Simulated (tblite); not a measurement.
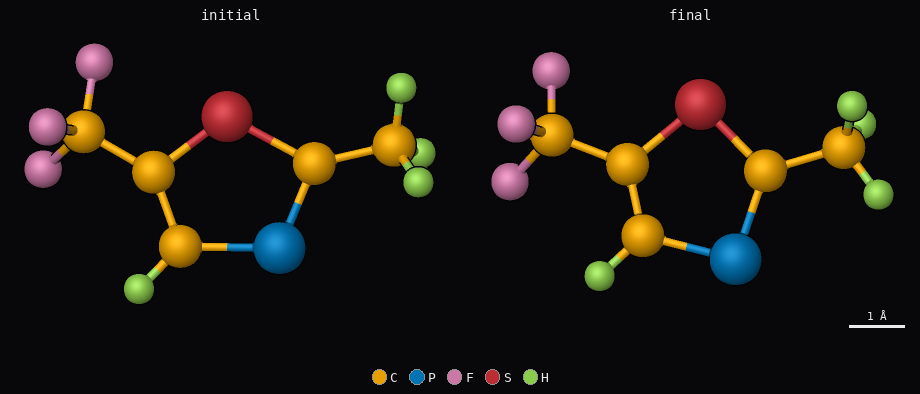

The structure of C$_{5}$H$_{4}$F$_{3}$PS before (left) and after (right) a relaxation, at one scale.

Style: ball-and-stick. Shown face on.

These are results of tblite, GFN2-xTB geometry optimisation, gas phase, not measurements. 

> Summarise the run.

The largest move after the best rigid fit is that of an H atom, 0.64 Å. By element the largest moves are H 0.64 Å, S 0.34 Å, F 0.32 Å, C 0.29 Å, P 0.27 Å. Among the contacts that change: P–S 2.604 → 2.954 Å, C–S 1.818 → 1.728 Å, C–C 1.449 → 1.359 Å, C–P 1.817 → 1.762 Å. Bond angles that change, for instance: P–C–S 96.4° → 118.0°, C–C–S 138.8° → 117.7°, C–S–C 114.4° → 94.4°. Groups turn about C–C by about 35°. After 80 geometry steps the energy has fallen by 215.2 kJ/mol. Cost: 0.48 s on 1 thread of Arm Neoverse V2 (shared host).
